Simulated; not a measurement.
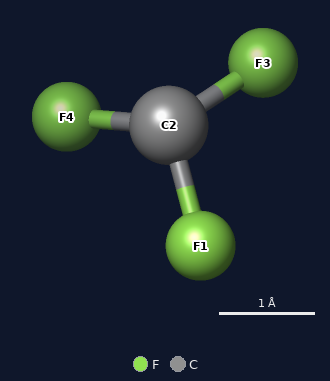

*The input geometry (ball-and-stick view, seen at a tilt; atoms are numbered from 1 in the order of the input).*

Bond lengths as drawn: C–F 1.32 Å.

## CF3: geometry relaxation

System: CF3, multiplicity 2.
Method: wB97X-V/def2-SVP, UKS.

Figures and captions count atoms from 1; the log counts them from 0 in places.

Input:
```yaml
crystal:
  periodic: [false, false, false]
  atoms:
    - symbol: F
      position_ang: [-0.850100, 0.025300, 0.989500]
    - symbol: C
      position_ang: [0.010000, -0.014700, -0.008300]
    - symbol: F
      position_ang: [1.157500, -0.501300, 0.420100]
    - symbol: F
      position_ang: [-0.464000, -0.786000, -0.966200]
basis:
  gaussian:
    orbitals: def2-SVP
relax: {}
magnetization:
  spin_polarized: true
  initial_magnetization: 1
hamiltonian:
  xc: {name: wB97X-V}
```

Machine: 1 thread of Arm Neoverse V2, 112 GiB of memory available, shared host.

Run as:
```bash
dft run molecule.yaml --threads 1 --pin off --max-ram 3480MiB --events-out events.jsonl --progress --plain --runs-dir runs
```

The program's output:
```
The last accepted step is kept in runs//last_step.txt (removed where the run ends without a failure and the disk answers)
Functional definition: wB97X-V
  name "wB97X-V"
  parameter omega = 0.3/bohr
  parameter cx = 0.167
  parameter cx1 = 0.603
  parameter cx2 = 1.194
  parameter css0 = 0.556
  parameter css1 = -0.257
  parameter cos0 = 1.219
  parameter cos1 = -1.850
  parameter b = 6.0
  parameter c = 0.01
  exchange = spin_sum(e_x_unif_sr(omega)*poly(b97_u_x, 1 - cx, cx1, cx2)) + cx*exact_x_sr(omega) + exact_x_lr(omega)
  correlation = spin_sum(e_c_pw_same_spin*poly(b97_u_same, css0, css1))
      + integral(e_c_pw_opposite_spin*poly(b97_u_opposite, cos0, cos1)) + vv10(b, c)
590 factors; integrals over basis functions are off by at most 2.0e-4 eV
136 factors; integrals over basis functions are off by at most 5.1e-7 eV
mean field evaluation 1: about -9173.0994 eV, gradient 2.6e1 eV
mean field evaluation 2: about -9173.3696 eV, gradient 2.6e1 eV
mean field evaluation 4: about -9175.4059 eV, gradient 5.2e-1 eV
mean field evaluation 8: about -9175.4313 eV, gradient 1.0e-2 eV
mean field -9175.43126416 eV, -337.1908796272 hartree, gradient 4.9e-5 eV, S^2 0.751590; 0 other end points of the search recorded, 0 dependent functions left out
the calculation of the forces begins
reference -9175.43126392 eV, -337.1908796185 hartree; 17, 16 occupied and 39, 40 virtual orbitals, 590 factors
relax step   1: F+E_penalty+E_count = -9175.43126416 eV  Δ(F+E_penalty+E_count) = +0.000e0 eV  max|allowed force component| = 1.110e0 eV/Å  Δτ_max = 0.0000 Å  (25 SCF iters, accepted)
these checks for a lower state are left out or cut short: starts, cluster_reference, orbital_swaps, neighbouring_geometries, increment
590 factors; integrals over basis functions are off by at most 2.1e-4 eV
136 factors; integrals over basis functions are off by at most 5.2e-7 eV
mean field evaluation 16: about -9175.3860 eV, gradient 3.1e0 eV
mean field -9175.46037283 eV, -337.1919493511 hartree, gradient 1.6e-5 eV, S^2 0.751565; 0 other end points of the search recorded, 0 dependent functions left out
the calculation of the forces begins
reference -9175.46037260 eV, -337.1919493426 hartree; 17, 16 occupied and 39, 40 virtual orbitals, 590 factors
relax step   2: F+E_penalty+E_count = -9175.46037283 eV  Δ(F+E_penalty+E_count) = -2.911e-2 eV  max|allowed force component| = 1.043e-1 eV/Å  Δτ_max = 0.0351 Å  (29 SCF iters, accepted)
these checks for a lower state are left out or cut short: starts, cluster_reference, orbital_swaps, neighbouring_geometries, increment
590 factors; integrals over basis functions are off by at most 2.1e-4 eV
136 factors; integrals over basis functions are off by at most 5.2e-7 eV
mean field -9175.46085158 eV, -337.1919669449 hartree, gradient 1.8e-5 eV, S^2 0.751564; 0 other end points of the search recorded, 0 dependent functions left out
the calculation of the forces begins
reference -9175.46085135 eV, -337.1919669365 hartree; 17, 16 occupied and 39, 40 virtual orbitals, 590 factors
relax step   3: F+E_penalty+E_count = -9175.46085158 eV  Δ(F+E_penalty+E_count) = -4.788e-4 eV  max|allowed force component| = 3.410e-2 eV/Å  Δτ_max = 0.0033 Å  (24 SCF iters, accepted)
these checks for a lower state are left out or cut short: starts, cluster_reference, orbital_swaps, neighbouring_geometries, increment
590 factors; integrals over basis functions are off by at most 2.2e-4 eV
136 factors; integrals over basis functions are off by at most 5.2e-7 eV
mean field evaluation 32: about -9175.4609 eV, gradient 6.0e-5 eV
mean field -9175.46088787 eV, -337.1919682786 hartree, gradient 6.0e-5 eV, S^2 0.751561; 0 other end points of the search recorded, 0 dependent functions left out
the calculation of the forces begins
reference -9175.46088765 eV, -337.1919682702 hartree; 17, 16 occupied and 39, 40 virtual orbitals, 590 factors
relax step   4: F+E_penalty+E_count = -9175.46088787 eV  Δ(F+E_penalty+E_count) = -3.629e-5 eV  max|allowed force component| = 3.034e-3 eV/Å  Δτ_max = 0.0005 Å  (20 SCF iters, accepted)
```

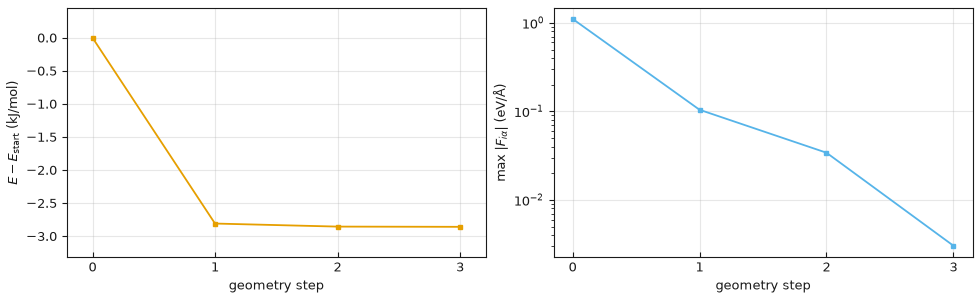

*Progress of the relaxation, step by step (the first geometry is step 0 here and step 1 in the log).*

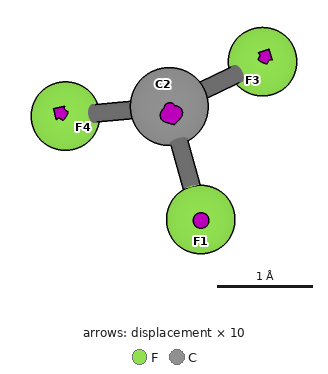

*The starting structure with the displacements as pink arrows, magnified 10 times (ball-and-stick view, seen at a tilt). The two geometries are laid on each other by the best rigid fit.*

The atom that moves furthest after the best rigid fit is C2 (0.032 Å). Largest moves by element: C 0.032 Å, F 0.016 Å. Over 3 geometry steps the energy falls by 2.86 kJ/mol. The largest force component goes from 1.1 to 0.003 eV/Å. (Atoms are counted from 1 in the order of the input.)

```
590 factors; integrals over basis functions are off by at most 2.2e-4 eV
136 factors; integrals over basis functions are off by at most 5.2e-7 eV
mean field -9175.46088787 eV, -337.1919682786 hartree, gradient 6.0e-5 eV, S^2 0.751561; 1 other end points of the search recorded, 0 dependent functions left out
the calculation of the forces begins
reference -9175.46088765 eV, -337.1919682702 hartree; 17, 16 occupied and 39, 40 virtual orbitals, 590 factors
Total energy: -9175.46088765 eV, -337.1919682702 hartree
Atom 0 at    -0.856575     0.039697     0.994115 Å, force     0.001386     0.000270    -0.001652 eV/Å
Atom 1 at     0.005436    -0.044498     0.003142 Å, force    -0.000433    -0.003034     0.000953 eV/Å
Atom 2 at     1.171128    -0.492179     0.418999 Å, force    -0.001805     0.001121    -0.000799 eV/Å
Atom 3 at    -0.466589    -0.779720    -0.981156 Å, force     0.000851     0.001643     0.001498 eV/Å
Dipole moment:     0.006665     0.043509    -0.016725 e Å
```

Trajectory as extended XYZ (Å, eV, eV/Å), 4 frames, from step=1 to step=4:
```
4
Properties=species:S:1:pos:R:3:forces:R:3 step=1 energy=-9175.43126
F    -0.8501    0.0253    0.9895   -0.0859   0.4492   0.0083
C     0.0100   -0.0147   -0.0083   -0.1697  -1.1102   0.4249
F     1.1575   -0.5013    0.4201    0.2717   0.3555  -0.0939
F    -0.4640   -0.7860   -0.9662   -0.0160   0.3056  -0.3393
4
Properties=species:S:1:pos:R:3:forces:R:3 step=2 energy=-9175.46037
F    -0.8581    0.0415    0.9956    0.0644  -0.0532  -0.0644
C     0.0050   -0.0472    0.0042    0.0073   0.0465  -0.0190
F     1.1738   -0.4915    0.4192   -0.1043  -0.0089  -0.0169
F    -0.4673   -0.7796   -0.9839    0.0325   0.0155   0.1003
4
Properties=species:S:1:pos:R:3:forces:R:3 step=3 energy=-9175.46085
F    -0.8569    0.0398    0.9945    0.0233  -0.0009  -0.0270
C     0.0055   -0.0442    0.0030   -0.0051  -0.0341   0.0124
F     1.1716   -0.4923    0.4192   -0.0313   0.0135  -0.0118
F    -0.4668   -0.7800   -0.9816    0.0131   0.0215   0.0264
4
Properties=species:S:1:pos:R:3:forces:R:3 step=4 energy=-9175.46089
F    -0.8566    0.0397    0.9941    0.0014   0.0003  -0.0017
C     0.0054   -0.0445    0.0031   -0.0004  -0.0030   0.0010
F     1.1711   -0.4922    0.4190   -0.0018   0.0011  -0.0008
F    -0.4666   -0.7797   -0.9812    0.0009   0.0016   0.0015
```

Results in brief:

| quantity | value |
| --- | --- |
| outcome | converged |
| total energy | −337.191968 hartree |
| basis functions | 56 |
| largest force | 0.003 eV/Å |
| ⟨S²⟩ | 0.752 |
| SCF solution under orbital rotations | stable |
| dipole moment | 0.23 D |
| wall time | 29 s |
| peak memory | 0.2 GiB |
